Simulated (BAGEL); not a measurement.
# SiH2SF2 (SMILES F[SiH](F)S): HF/STO-3G (density fitting with qzvpp-jkfit)

Aim: the energy change on altering one bond length of SiH2SF2 at HF/STO-3G (density fitting with qzvpp-jkfit), from 2 runs. 

The calculation is run with BAGEL 1.2.2.

6 further runs of the same task are left out: 2 that didn't finish, 4 set aside as unsound or not needed.

## 1. The system as given

SiH2SF2: 6 atoms, total charge 0, spin state singlet. As SMILES, `F[SiH](F)S`. The coordinates come from a PBE0-D4/def2-TZVP relaxation. This is one conformer, not always the lowest.

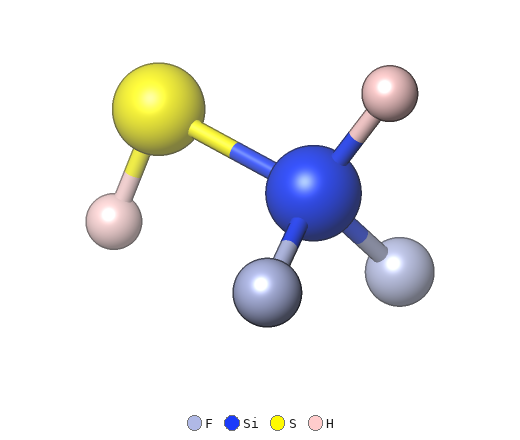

The structure, seen from a chosen angle (fluorine light blue, silicon blue, sulfur yellow, hydrogen pink).

## 2. A single-point energy at HF/STO-3G (density fitting with qzvpp-jkfit)

input.json

```json
{ "bagel" : [

{
  "title" : "molecule",
  "basis" : "sto-3g",
  "df_basis" : "qzvpp-jkfit",
  "angstrom" : true,
  "geometry" : [
    { "atom" : "F", "xyz" : [   -0.390100,   -1.503700,    0.703600 ] },
    { "atom" : "Si", "xyz" : [    0.413300,   -0.308900,    0.041100 ] },
    { "atom" : "F", "xyz" : [    0.491500,   -0.663200,   -1.501700 ] },
    { "atom" : "S", "xyz" : [   -0.555100,    1.532600,    0.355800 ] },
    { "atom" : "H", "xyz" : [    1.769100,   -0.249400,    0.605800 ] },
    { "atom" : "H", "xyz" : [   -1.686500,    1.128700,   -0.250700 ] }
  ]
},
{
  "title" : "hf",
  "charge" : 0
},
{
  "title" : "print",
  "file" : "orbitals.molden",
  "orbitals" : true
}

]}
```

Command:

```console
$ BAGEL_NUM_THREADS=1 BAGEL input.json > input.out
```

Log:

```text
* using 1 threads per process

  ===============================================================
  ===============================================================

  *** Geometry ***

  { "atom" : "F", "xyz" : [     -0.737182,     -2.841581,      1.329611 ] },
  { "atom" : "Si", "xyz" : [      0.781024,     -0.583736,      0.077668 ] },
  { "atom" : "F", "xyz" : [      0.928800,     -1.253266,     -2.837802 ] },
  { "atom" : "S", "xyz" : [     -1.048987,      2.896194,      0.672365 ] },
  { "atom" : "H", "xyz" : [      3.343114,     -0.471298,      1.144796 ] },
  { "atom" : "H", "xyz" : [     -3.187023,      2.132934,     -0.473754 ] },

  Number of auxiliary basis functions:      446

  Since a DF basis is specified, we compute 2- and 3-index integrals:
    o Being stored without compression. Storage requirement is 0.003 GB

  Number of basis functions:       30
  Number of electrons      :       50

    * METHOD: MOLECULE                             0.09

  *** RHF ***

  === Nuclear Repulsion ===
   231.4215126219

      * DIIS with orbital gradients will be used.

  === RHF iteration (sto-3g) ===
      0       -875.96776801          0.01648334           0.01
      1       -876.07177802          0.00278940           0.01
      2       -876.07493019          0.00076252           0.01
      3       -876.07535474          0.00013029           0.01
      4       -876.07536759          0.00001926           0.01
      5       -876.07536778          0.00000260           0.01
      6       -876.07536778          0.00000088           0.01
      7       -876.07536778          0.00000020           0.01
      8       -876.07536778          0.00000004           0.01
      9       -876.07536778          0.00000001           0.01
    * SCF iteration converged.

    * Permanent dipole moment:
           (   -0.080096,    -0.021906,    -0.040294) a.u.

    * METHOD: HF                                   0.19

    * METHOD: PRINT                                0.00

  ===============================================================
```

It took 0.44 s on 1 thread of Intel Xeon 6975P-C (Granite Rapids), shared host; peak memory 0.082 GiB.

## 3. The distorted shape, same level

hf.json

```json
{ "bagel": [

{
  "title": "molecule",
  "basis": "sto-3g",
  "df_basis": "qzvpp-jkfit",
  "angstrom": true,
  "geometry": [
    { "atom": "F", "xyz": [      -0.099558,      -2.056192,       0.609183 ] },
    { "atom": "Si", "xyz": [       0.703842,      -0.861392,      -0.053317 ] },
    { "atom": "F", "xyz": [       0.782042,      -1.215692,      -1.596117 ] },
    { "atom": "S", "xyz": [      -0.555100,       1.532600,       0.355800 ] },
    { "atom": "H", "xyz": [       2.059642,      -0.801892,       0.511383 ] },
    { "atom": "H", "xyz": [      -1.686500,       1.128700,      -0.250700 ] }
  ]
},

{
  "title": "hf"
},

{
  "title": "print",
  "file": "orbitals.molden",
  "orbitals": true
}

]}
```

Command:

```console
$ BAGEL_NUM_THREADS=1 BAGEL hf.json > hf.out
```

Log:

```text
* using 1 threads per process

  ===============================================================
  ===============================================================

  *** Geometry ***

  { "atom" : "F", "xyz" : [     -0.188137,     -3.885640,      1.151189 ] },
  { "atom" : "Si", "xyz" : [      1.330069,     -1.627795,     -0.100755 ] },
  { "atom" : "F", "xyz" : [      1.477845,     -2.297325,     -3.016224 ] },
  { "atom" : "S", "xyz" : [     -1.048987,      2.896194,      0.672365 ] },
  { "atom" : "H", "xyz" : [      3.892159,     -1.515356,      0.966374 ] },
  { "atom" : "H", "xyz" : [     -3.187023,      2.132934,     -0.473754 ] },

  Number of auxiliary basis functions:      446

  Since a DF basis is specified, we compute 2- and 3-index integrals:
    o Being stored without compression. Storage requirement is 0.003 GB

  Number of basis functions:       30
  Number of electrons      :       50

    * METHOD: MOLECULE                             0.09

  *** RHF ***

  === Nuclear Repulsion ===
   209.1688797299

      * DIIS with orbital gradients will be used.

  === RHF iteration (sto-3g) ===
      0       -875.81663075          0.01983212           0.01
      1       -875.96749477          0.00534903           0.01
      2       -875.97842230          0.00091862           0.01
      3       -875.97900237          0.00022876           0.01
      4       -875.97904025          0.00005448           0.01
      5       -875.97904224          0.00000784           0.01
      6       -875.97904228          0.00000183           0.01
      7       -875.97904228          0.00000049           0.01
      8       -875.97904229          0.00000012           0.01
      9       -875.97904229          0.00000003           0.01
     10       -875.97904229          0.00000001           0.01
    * SCF iteration converged.

    * Permanent dipole moment:
           (   -0.221393,     0.194129,    -0.014456) a.u.

    * METHOD: HF                                   0.20

    * METHOD: PRINT                                0.00

  ===============================================================
```

Run time: 0.46 s. Hardware: 1 thread of Intel Xeon 6975P-C (Granite Rapids), shared host; peak memory 0.082 GiB.

## 4. Outcome

Level: HF/STO-3G (density fitting with qzvpp-jkfit).

| quantity | value |
| --- | --- |
| first shape: total energy | -876.07537 Eh |
| first shape: dipole moment | 0.23 D |
| first shape: HOMO energy | -7.79 eV |
| first shape: LUMO energy | 10.66 eV |
| first shape: HOMO–LUMO gap | 18.45 eV |
| distorted shape: total energy | -875.97904 Eh |
| distorted shape: dipole moment | 0.75 D |
| distorted shape: HOMO energy | -6.84 eV |
| distorted shape: LUMO energy | 5.02 eV |
| distorted shape: HOMO–LUMO gap | 11.85 eV |
| energy change with the Si2–S4 bond stretched from 2.104 to 2.736 Å | 2.621 eV |

What this shows: With the Si2–S4 bond stretched from 2.104 to 2.736 Å the energy rises by 2.62 eV (253 kJ/mol). The first shape isn't relaxed at this level, so the change isn't measured from a minimum. The minimal basis adds a large error of its own.
